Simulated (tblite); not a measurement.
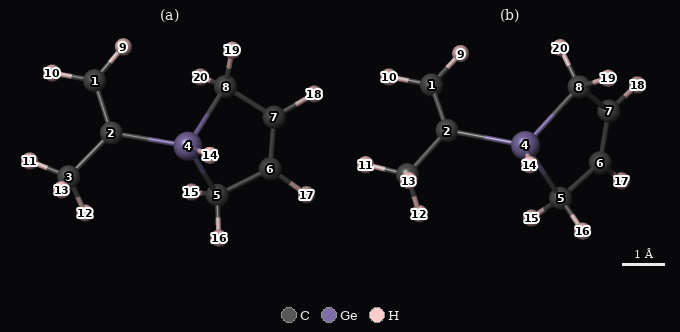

The structure of C₇H₁₂Ge before (left) and after (right) a relaxation, at one scale.

A ball-and-stick model, seen from a free direction.

Level of theory: tblite 0.8.0, GFN2-xTB geometry optimisation, gas phase. 

Describe what moved and what it gained.

The largest move after the best rigid fit is that of H20, 1.46 Å. By element the largest moves are H 1.46 Å, C 0.64 Å, Ge 0.09 Å. Among the contacts that change: C2–Ge4 1.893 → 1.978 Å, Ge4–C5 1.933 → 1.995 Å, C7–H18 1.140 → 1.082 Å, C6–C7 1.272 → 1.323 Å. Among the angles between lasting bonds that change: C2–Ge4–C8 106.8° → 116.6°, C2–Ge4–H14 117.0° → 108.6°, C3–C2–Ge4 123.6° → 115.6°. Groups turn about Ge4–C8 by about 45°, Ge4–C5 by about 45°, C7–C8 by about 40°. After 141 geometry steps the energy has fallen by 0.795 eV. Cost: 3.6 s on 1 thread of Intel(R) Xeon(R) Processor @ 2.50GHz, with other jobs on the host.
